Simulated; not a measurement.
**Geometry relaxation, with input and output: ZrBi2 (part 1 of 2)**

- system: ZrBi2 (Fm-3m, 3 atoms in the cell)
- method: DFT PBE, scalar-relativistic, plane waves, PAW, no spin polarisation

The structure was made by swapping elements on the sites of another compound; it need not be a known phase. It belongs to a series of runs on one base structure; here: fluorite type (Fm-3m, No. 225). Figures and captions count atoms from 1; the log counts them from 0 in places.

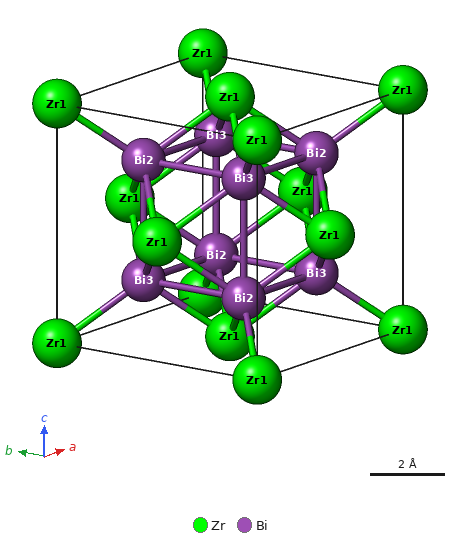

Fig. 1: The starting structure (ball-and-stick view of the cell 4 times as large as that of the calculation, set on its symmetry axes, seen at an oblique angle; atoms are numbered from 1 in the order of the input). Near neighbours in the crystal (not all of them lie inside the picture): Zr has 8 Bi at 2.91 Å; Bi has 6 Bi at 3.36 Å and 4 Zr at 2.91 Å.

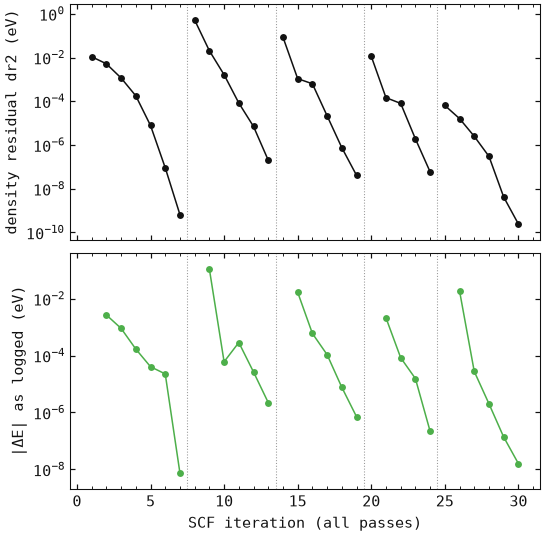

Fig. 2: Convergence of the self-consistent field: density residual dr2 and size of the energy change against the SCF iteration. The dotted lines part the SCF passes of the relaxation: geometry steps, rejected trials and re-solves on a re-selected basis. The 5 passes take 5 to 7 iterations each, 30 in all.

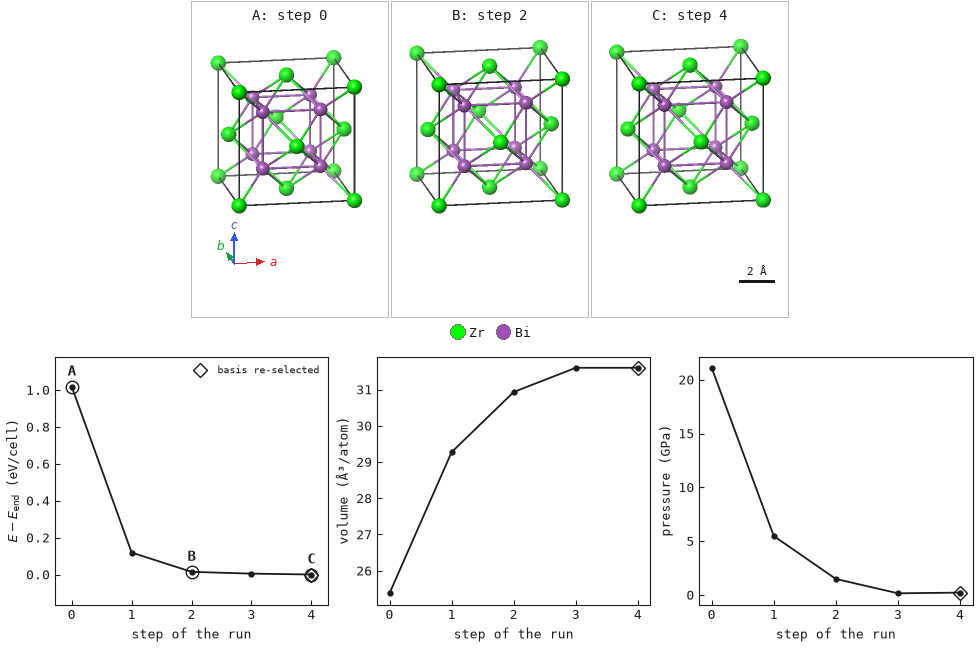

Fig. 3: Frames of the relaxation (ball-and-stick view of the cell 4 times as large as that of the calculation, set on its symmetry axes, seen slightly off an axis) above the curves, on which the letters mark them (the first geometry is step 0 here and step 1 in the log).

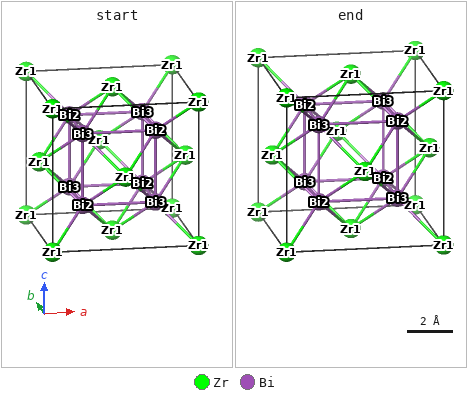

Fig. 4: Before (left) and after (right) the relaxation, at one scale (ball-and-stick view of the cell 4 times as large as that of the calculation, set on its symmetry axes, seen slightly off an axis). Over 3 geometry steps the energy falls by 1.014 eV per cell of the calculation. All forces vanish by symmetry, so only the cell relaxes. The pressure goes from 21.11 to 0.22 GPa. The atoms keep their places relative to the cell (all moves are under 0.005 Å). The volume changes by +24.5 %, with a = b = c 6.728 → 7.238 Å (+7.6 %). Among the contacts that change: Bi2–Bi3 3.364 → 3.619 Å, Zr1–Bi2 2.913 → 3.134 Å. The space group stays Fm-3m (No. 225). A last SCF at the same geometry on a re-selected plane-wave basis shifts the energy by −4.7 meV per cell of the calculation. (Atoms are counted from 1 in the order of the input.)

The input that produced these results follows, with the program's output.

## The input
```yaml
crystal:
  lattice:
    - [0.0, 3.3639064024, 3.3639064024]
    - [3.3639064024, 0.0, 3.3639064024]
    - [3.3639064024, 3.3639064024, 0.0]
  atoms:
    - { symbol: Zr, position: [0.0, 0.0, 0.0] }
    - { symbol: Bi, position: [0.25, 0.25, 0.25] }
    - { symbol: Bi, position: [0.75, 0.75, 0.75] }
basis:
  ecutwfc: 420
kpoints:
  mp_grid: { grid: [4, 4, 4] }
hamiltonian:
  xc: pbe
scf:
  occupations: { method: gaussian, width: 0.1 }
  lower_state_search: "off"
output:
  forces: true
  stress: true
  eigenvalues: true
relax:
  adjacent_minimum: "off"
  f_tol: 0.04
  max_steps: 70
  cell: { stress_tol: 0.4 }
```

Run as:
```bash
dft run input.yaml --threads 1 --pin off --max-ram 2560MiB --backend cpu --events-out ev --progress --plain --runs-dir out
```

## Log
```
Engine: dft, x86_64-unknown-linux-gnu
Pseudopotentials: kind: paw
Pseudopotential: Zr, paw, valence charge 12, recommended cutoff 420 eV (normal), Zr.paw
Pseudopotential: Bi, paw, valence charge 15, recommended cutoff 420 eV (normal), Bi.paw
Functional definition: PBE
  parameter kappa = 0.804
  parameter beta = 0.06672455060314922
  exchange = pbe_x(kappa = kappa, mu = beta*pi^2/3)
  correlation = pbe_c(beta = beta)
Crystal: 3 atoms, lattice volume = 76.131 Å³
Basis set: ecut = 420 eV, 1459 PW (Γ), exchange–correlation on 64×64×64 points (8 copies of the dense FFT grid, shifted against one another)
Bands: 26, of which v1, the nominal top of the filled ones, is band 21 counted from 1 (20 counted from 0)
Symmetry: 48 space group operations
Space group: Fm-3m (ITA 225), of the structure as read, at distance tolerance 4.2e-5 Å
k-points: 8 of 64
Non-local potential: Zr, projectors of the file, l = 0: 3, l = 1: 2, l = 2: 2, l = 3: 2
Non-local potential: Bi, projectors of the file, l = 0: 2, l = 1: 2, l = 2: 2, l = 3: 2
PAW form: soft (Blöchl's): semilocal exchange-correlation on the pseudo side does not see the compensation charge
PAW one-centre angular grid: Zr, 590 points (default); XC on 64 Gauss nodes
PAW one-centre angular grid: Bi, 590 points (default); XC on 64 Gauss nodes
Initial density: superposition of atomic densities (neutral atoms: chi_scale 0, normalization atom), corrected by the library's trained network
Initial wavefunctions: pseudopotential atomic-orbital guess
Functional: x = pbe(κ = 0.804, μ = 0.2195149727645171), c = pbe(β = 0.06672455060314922)
SCF iter   1: F=—  HF=-28975.805839 eV  |F-HF|=—  |Δ(HF+E_count)|=         —  Δρ=3.72e-3  dr2=1.09e-2  ethr=1.77e-3  ⟨swp⟩=5.2  Hψ=956  notcnv=0
preconditioner: auto → LDOS  [insulator: Δε(μ)=0.295 eV  Ē_g=19.433 eV  σ=0.100 eV  W_gap=0.67  n_scr=14 (ndim 8)  ℏωp=26.9 eV  f_vac=0.021  D(μ)=1.93/eV (n_scr^D=14)  ε∞_Penn≈2.9  β→1.0]
SCF iter   2: F=—  HF=-28975.808532 eV  |F-HF|=—  |Δ(HF+E_count)|=   2.69e-3  Δρ=1.78e-3  dr2=5.16e-3  ethr=2.59e-5  ⟨swp⟩=2.0  Hψ=463  notcnv=0  defer=2
SCF iter   3: F=—  HF=-28975.807624 eV  |F-HF|=—  |Δ(HF+E_count)|=   9.08e-4  Δρ=8.59e-4  dr2=1.16e-3  ethr=1.23e-5  ⟨swp⟩=2.0  Hψ=366  notcnv=0  defer=2
SCF iter   4: F=—  HF=-28975.807454 eV  |F-HF|=—  |Δ(HF+E_count)|=   1.70e-4  Δρ=3.40e-4  dr2=1.77e-4  ethr=2.77e-6  ⟨swp⟩=2.0  Hψ=233  notcnv=0  defer=2
SCF iter   5: F=—  HF=-28975.807413 eV  |F-HF|=—  |Δ(HF+E_count)|=   4.07e-5  Δρ=8.03e-5  dr2=7.79e-6  ethr=4.23e-7  ⟨swp⟩=3.0  Hψ=344  notcnv=0  defer=2
SCF iter   6: F=—  HF=-28975.807390 eV  |F-HF|=—  |Δ(HF+E_count)|=   2.27e-5  Δρ=9.58e-6  dr2=9.07e-8  ethr=2.38e-10  ⟨swp⟩=7.8  Hψ=1154  notcnv=0
SCF iter   7: F=-28975.807390 eV  HF=-28975.807390 eV  |F-HF|=7.28e-12  |Δ(HF+E_count)|=   7.39e-9  Δρ=9.49e-7  dr2=6.51e-10  ethr=2.16e-10  ⟨swp⟩=2.9  Hψ=714  notcnv=0
SCF 1 converged in 7 iterations: F = -28975.807390 eV  dr2 = 6.51e-10
  greatest PAW one-centre occupation: 0.996 electrons in one spin orbital (limit 2), on the Zr atom at site 0 (counted from 0), in its partial waves of l = 0
relax step   1: F+E_penalty+E_count = -28975.80739047 eV  Δ(F+E_penalty+E_count) = +0.000e0 eV  max|allowed force component| = 2.776e-17 eV/Å  Δτ_max = 0.0000 Å  P = +21.108 GPa  Ω = 76.131 Å³  (7 SCF iters, dr2 threshold 1.00e-7 eV, accepted)
Crystal: 3 atoms, lattice volume = 87.817 Å³
Basis set: ecut = 420 eV, 1759 PW (Γ), exchange–correlation on 64×64×64 points (8 copies of the dense FFT grid, shifted against one another)
Initial density: handed on by an earlier stage of this run
Initial wavefunctions: those handed on with the density
iter 1 solved again at ethr=1.23e-3 eV; its pass at ethr=3.10e-3 eV (dr2=5.15e-1 eV) is discarded
SCF iter   1: F=—  HF=-28976.817320 eV  |F-HF|=—  |Δ(HF+E_count)|=         —  Δρ=1.39e-2  dr2=5.17e-1  ethr=1.23e-3  ⟨swp⟩=1.0  Hψ=1281  notcnv=0
preconditioner: auto → LDOS  [insulator: Δε(μ)=0.517 eV  Ē_g=17.379 eV  σ=0.100 eV  W_gap=0.55  n_scr=14 (ndim 8)  ℏωp=23.1 eV  f_vac=0.049  D(μ)=2.22/eV (n_scr^D=14)  ε∞_Penn≈2.8  β→1.0]
SCF iter   2: F=—  HF=-28976.707350 eV  |F-HF|=—  |Δ(HF+E_count)|=   1.10e-1  Δρ=4.78e-3  dr2=2.04e-2  ethr=1.23e-3  ⟨swp⟩=2.0  Hψ=287  notcnv=0
SCF iter   3: F=—  HF=-28976.707410 eV  |F-HF|=—  |Δ(HF+E_count)|=   6.07e-5  Δρ=1.33e-3  dr2=1.63e-3  ethr=4.86e-5  ⟨swp⟩=2.0  Hψ=372  notcnv=0
SCF iter   4: F=—  HF=-28976.707121 eV  |F-HF|=—  |Δ(HF+E_count)|=   2.89e-4  Δρ=3.59e-4  dr2=8.31e-5  ethr=3.89e-6  ⟨swp⟩=2.0  Hψ=339  notcnv=0
SCF iter   5: F=—  HF=-28976.707095 eV  |F-HF|=—  |Δ(HF+E_count)|=   2.65e-5  Δρ=8.85e-5  dr2=7.01e-6  ethr=1.98e-7  ⟨swp⟩=2.0  Hψ=363  notcnv=0
SCF iter   6: F=-28976.707097 eV  HF=-28976.707097 eV  |F-HF|=5.40e-8  |Δ(HF+E_count)|=   2.23e-6  Δρ=1.61e-5  dr2=2.01e-7  ethr=7.14e-10  ⟨swp⟩=6.1  Hψ=1072  notcnv=0
SCF 2 converged in 6 iterations: F = -28976.707097 eV  dr2 = 2.01e-7
relax step   2: F+E_penalty+E_count = -28976.70709684 eV  Δ(F+E_penalty+E_count) = -8.997e-1 eV  max|allowed force component| = 1.149e-16 eV/Å  Δτ_max = 0.0000 Å  P = +5.478 GPa  Ω = 87.817 Å³  energy of the carried Pulay correction = -2.555e-3 eV  (6 SCF iters, dr2 threshold 3.00e-7 eV, accepted)
Crystal: 3 atoms, lattice volume = 92.800 Å³
Basis set: ecut = 420 eV, 1837 PW (Γ), exchange–correlation on 64×64×64 points (8 copies of the dense FFT grid, shifted against one another)
iter 1 solved again at ethr=2.00e-4 eV; its pass at ethr=3.10e-3 eV (dr2=8.41e-2 eV) is discarded
SCF iter   1: F=—  HF=-28976.827998 eV  |F-HF|=—  |Δ(HF+E_count)|=         —  Δρ=5.43e-3  dr2=8.56e-2  ethr=2.00e-4  ⟨swp⟩=1.0  Hψ=1141  notcnv=0
preconditioner: auto → LDOS  [insulator: Δε(μ)=0.524 eV  Ē_g=16.973 eV  σ=0.100 eV  W_gap=0.67  n_scr=14 (ndim 8)  ℏωp=22.5 eV  f_vac=0.042  D(μ)=2.79/eV (n_scr^D=14)  ε∞_Penn≈2.8  β→1.0]
SCF iter   2: F=—  HF=-28976.811090 eV  |F-HF|=—  |Δ(HF+E_count)|=   1.69e-2  Δρ=1.47e-3  dr2=1.08e-3  ethr=2.00e-4  ⟨swp⟩=2.0  Hψ=276  notcnv=0
SCF iter   3: F=—  HF=-28976.811692 eV  |F-HF|=—  |Δ(HF+E_count)|=   6.02e-4  Δρ=6.02e-4  dr2=6.31e-4  ethr=2.57e-6  ⟨swp⟩=2.0  Hψ=355  notcnv=0
SCF iter   4: F=—  HF=-28976.811584 eV  |F-HF|=—  |Δ(HF+E_count)|=   1.08e-4  Δρ=1.62e-4  dr2=2.16e-5  ethr=1.50e-6  ⟨swp⟩=2.0  Hψ=343  notcnv=0
SCF iter   5: F=—  HF=-28976.811592 eV  |F-HF|=—  |Δ(HF+E_count)|=   7.67e-6  Δρ=3.30e-5  dr2=7.53e-7  ethr=5.13e-8  ⟨swp⟩=2.0  Hψ=341  notcnv=0
SCF iter   6: F=-28976.811592 eV  HF=-28976.811592 eV  |F-HF|=1.19e-8  |Δ(HF+E_count)|=   7.10e-7  Δρ=6.49e-6  dr2=4.10e-8  ethr=7.14e-10  ⟨swp⟩=6.8  Hψ=941  notcnv=0
SCF 3 converged in 6 iterations: F = -28976.811592 eV  dr2 = 4.10e-8
relax step   3: F+E_penalty+E_count = -28976.81159231 eV  Δ(F+E_penalty+E_count) = -1.045e-1 eV  max|allowed force component| = 1.395e-16 eV/Å  Δτ_max = 0.0000 Å  P = +1.487 GPa  Ω = 92.800 Å³  energy of the carried Pulay correction = -3.538e-3 eV  (6 SCF iters, dr2 threshold 3.00e-7 eV, accepted)
Crystal: 3 atoms, lattice volume = 94.803 Å³
iter 1 solved again at ethr=2.67e-5 eV; its pass at ethr=3.10e-3 eV (dr2=1.12e-2 eV) is discarded
```

The PBE cell relaxation behind this (3 atoms in its input) took 3.9 s of wall time on one thread of Intel Xeon 6975P-C (Granite Rapids), with a peak memory of 0.41 GiB. The host was shared, and the program was a development build.
